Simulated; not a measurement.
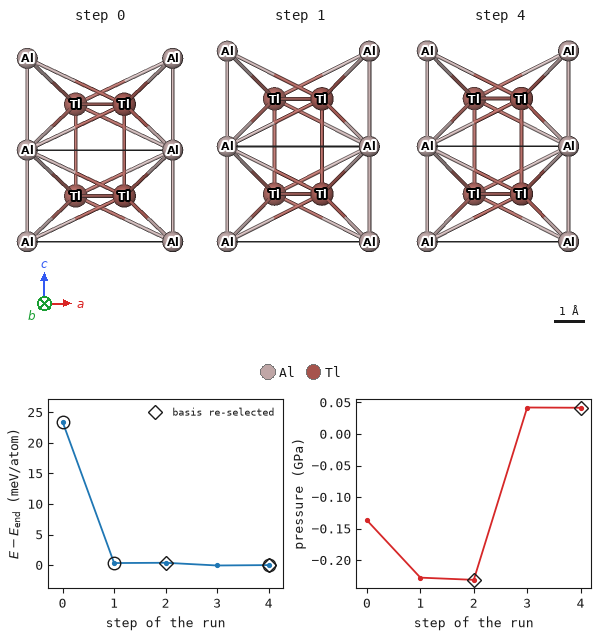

Frames of a relaxation of crystalline AlTl₂ (a generated structure, set up in P6/mmm) (coarse preliminary run), marked on the history of the run. A ball-and-stick model of the cell of the calculation, repeated 1 × 1 × 2 with one cell outlined, seen along the b axis.

Theory: DFT PBE, scalar-relativistic, plane waves, PAW.

The input:
```yaml
crystal:
  lattice:
    - [5.6331180137, 0.0, 0.0]
    - [-2.8165590068, 4.8784233024, 0.0]
    - [0.0, 0.0, 3.0733934778]
  atoms:
    - { symbol: Al, position: [0.0, 0.0, 0.0] }
    - { symbol: Tl, position: [0.3333333333, 0.6666666667, 0.5] }
    - { symbol: Tl, position: [0.6666666667, 0.3333333333, 0.5] }
basis:
  ecutwfc: 420
kpoints:
  mp_grid: { grid: [6, 6, 6] }
hamiltonian:
  xc: pbe
scf:
  occupations: { method: gaussian, width: 0.1 }
  lower_state_search: "off"
output:
  forces: true
  stress: true
  eigenvalues: true
relax:
  adjacent_minimum: "off"
  f_tol: 0.04
  max_steps: 70
  cell: { stress_tol: 0.4 }
```

Launched with:
```bash
dft run input.yaml --threads 1 --pin off --max-ram 2048MiB --backend cpu --events-out ev --progress --plain --runs-dir out
```

Describe the path.

After 2 accepted moves (4 points after the start) the energy has fallen by 23.4 meV per atom. All forces vanish by symmetry, so only the cell relaxes. The pressure goes from −0.14 to 0.04 GPa. The SCF was repeated twice at an unchanged geometry on a basis and grid sized afresh for the cell, which shifted the energy by 0.1 meV per atom at most. The atoms keep their places relative to the cell (all moves are under 0.005 Å). The drawn cell changes as follows: a = b 5.633 → 5.473 Å (−2.8 %), c 3.073 → 3.200 Å (+4.1 %); the volume changes by −1.7 %. Near-neighbour distances that change, for instance: Al1–Al1 3.073 → 3.200 Å, Tl2–Tl2 3.073 → 3.200 Å, Tl2–Tl3 3.252 → 3.160 Å, Al1–Tl2 3.597 → 3.542 Å. The space group stays P6/mmm (No. 191). Cost: 7.8 s on 1 thread of Intel(R) Xeon(R) Platinum 8488C (Sapphire Rapids), on a shared host, peak memory 0.43 GiB. Energy changes below include the shifts from bases selected anew. From step 0 to 1: volume −0.9 %, energy −23.1 meV per atom. From step 1 to 4: volume −0.8 %, energy −0.3 meV per atom.
